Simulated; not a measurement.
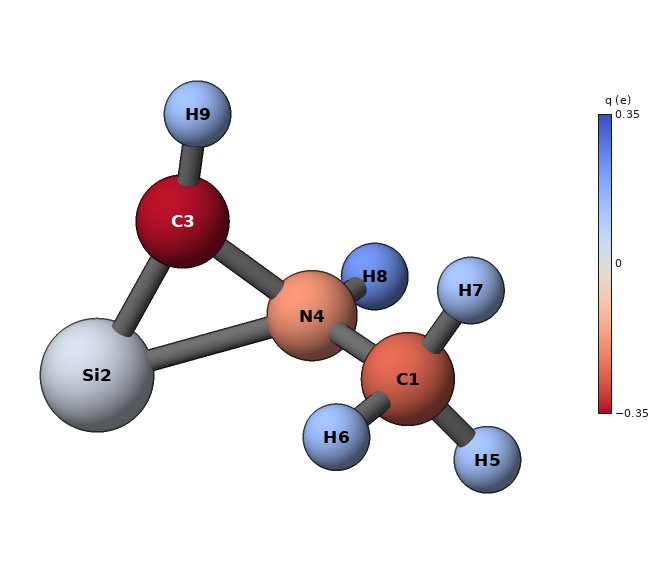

Atoms are coloured by their Mulliken charges. The geometry was computed by an optimisation with PBE0-D4/def2-TZVP. No frequency run is at hand to confirm it as a minimum. Method: RKS PBE0-D4/def2-TZVP.

Which atom carries the highest charge (most positive or least negative)?

Answer. H8 (0.23 e).

And the lowest?

Answer. C3 (−0.34 e).

List the Mulliken charges.

```tsv
atom	value (e)
C1	−0.25
Si2	0.03
C3	−0.34
N4	−0.18
H5	0.13
H6	0.13
H7	0.13
H8	0.23
H9	0.13
```

Mulliken values depend strongly on the basis set and can even reverse the polarity of a bond.

Timing: the PBE0-D4/def2-TZVP run behind this (9 atoms in its input) took 15 s (wall time) on 2 threads of Intel Xeon Platinum 8559C. The host was shared with other jobs. The program was a development build.
